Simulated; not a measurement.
# BGeH$_{6}$N (SMILES B[NH][GeH3]): what the fields show

```yaml
atoms:
  - { symbol: B, position_ang: [-1.5068, -2.0608, 3.0843] }
  - { symbol: Ge, position_ang: [1.0319, -3.2064, 2.1762] }
  - { symbol: N, position_ang: [-0.5548, -2.2282, 2.0740] }
  - { symbol: H, position_ang: [-1.3317, -2.5855, 4.1598] }
  - { symbol: H, position_ang: [-2.4926, -1.3937, 2.8692] }
  - { symbol: H, position_ang: [-0.7315, -1.7729, 1.1811] }
  - { symbol: H, position_ang: [2.2258, -2.2600, 1.9307] }
  - { symbol: H, position_ang: [1.0203, -4.2984, 1.0861] }
  - { symbol: H, position_ang: [1.0802, -3.8169, 3.5827] }
```

Geometry: B3LYP-D3(BJ)/def2-SVP.

The calculation used an electronic-structure code, isolated molecule in a Gaussian basis; Kohn-Sham density functional theory, functional PBE0.

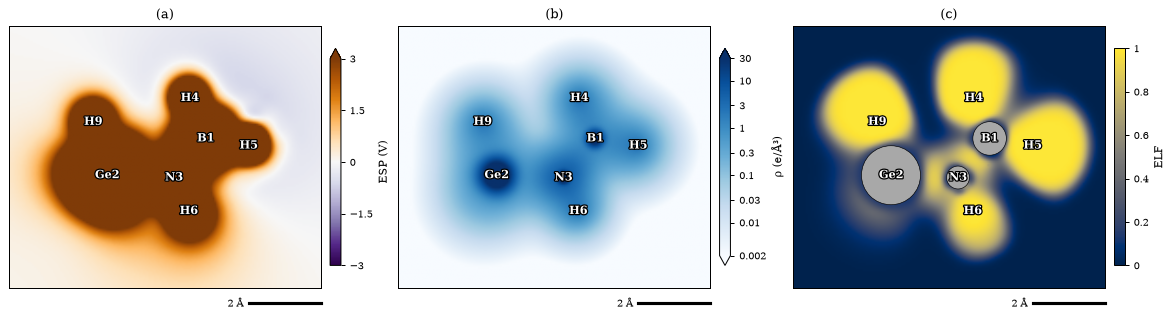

Figure 1. (a) molecular electrostatic potential; (b) total electron density; (c) electron localisation function on the plane of atoms Ge2, N3 and H6. Grey discs cover the atomic cores in the ELF map.

Describe what can be read from this map.

Answer. The section cuts through B, Ge, N and H sites.
B–N (1.40 Å): ρ at the midpoint is about 1.9 e/Å³; the ELF peaks at about 0.90 between the atoms, as expected for a short, strongly polar bond.
Ge–N (1.87 Å): the density is about 0.92 e/Å³ at the midpoint; the ELF peaks at about 0.90 in the valence shell of N, 0.7 Å from its nucleus, and is about 0.50 at the midpoint.
N–H (1.02 Å): the density is about 2.9 e/Å³ at the midpoint; the ELF climbs to about 1 towards the hydrogen, as it does in any bond to H (a covalent bond by its length).
B–H (1.21 Å): ρ at the midpoint is about 1.2 e/Å³; the ELF climbs to about 1 towards the hydrogen: an ordinary covalent bond to hydrogen.
Ge–H (1.53 Å): the density is about 1.1 e/Å³ at the midpoint; the ELF climbs to about 1 towards the hydrogen.
In this plane, outside the dense part of the molecule, the potential is most negative (−0.6 V) near H5.

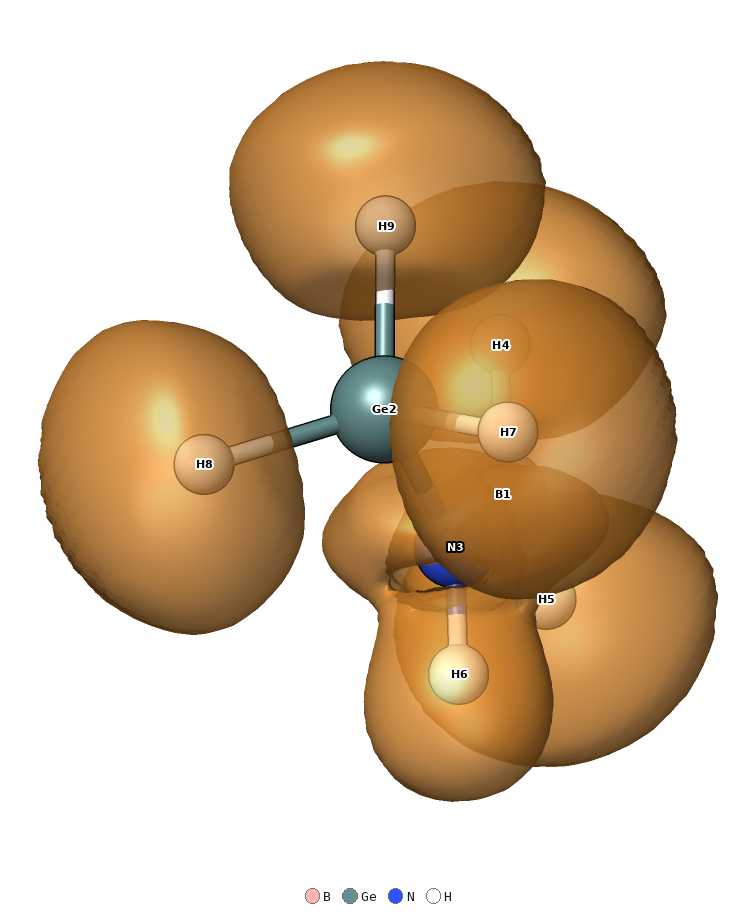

Figure 2. Isosurface of the ELF at 0.75 (orange), seen at an oblique angle. Only the valence region is drawn (cores and ρ < 0.01 e/Å³ removed).

Where are the electrons localised?

Answer. At this value the surface marks out five regions around hydrogen nuclei and one joined region spread over several atoms (H, N), in which their bonds and any lone pairs are merged.

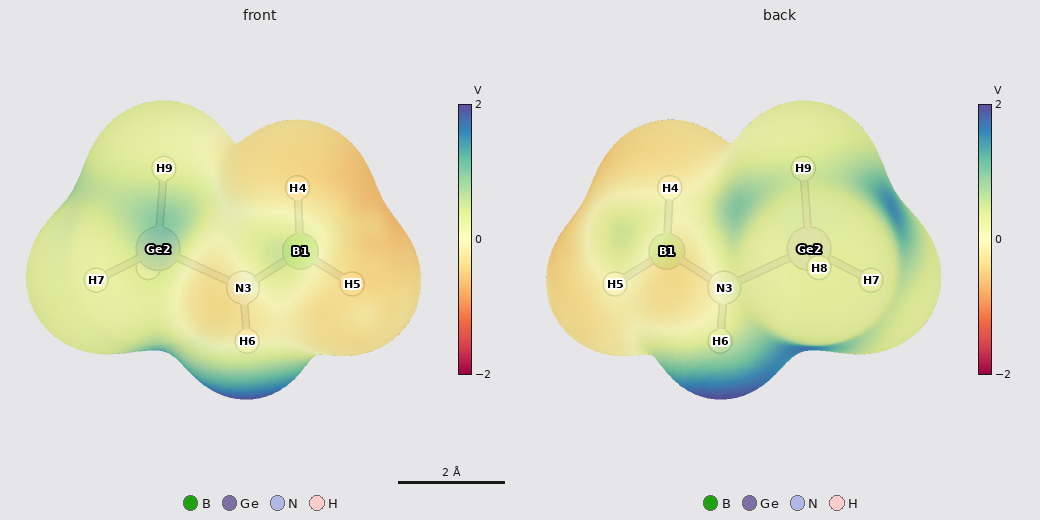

Figure 3. The molecular electrostatic potential painted on the density surface at 0.002 e/bohr³, seen from the front and from behind; the colour scale runs from red (negative) to blue (positive).

Describe the electrostatic potential map.

Answer. The most negative region (about −0.6 V) lies over H4 and H5, the most positive (about +1.9 V) over H6.

How polar is the molecule by this calculation?

Answer. Its dipole moment is 1.76 D.

Timing: the run behind this (9 atoms in its input) took 2.5 s (wall time) on 2 threads of Intel Xeon 6975P-C (Granite Rapids). Launch command: `dft run input.yaml --threads 2 --pin off --max-ram 4350MiB --events-out events.jsonl --progress --plain --runs-dir runs`. The host was shared, so the time is rough. The program was a development build.
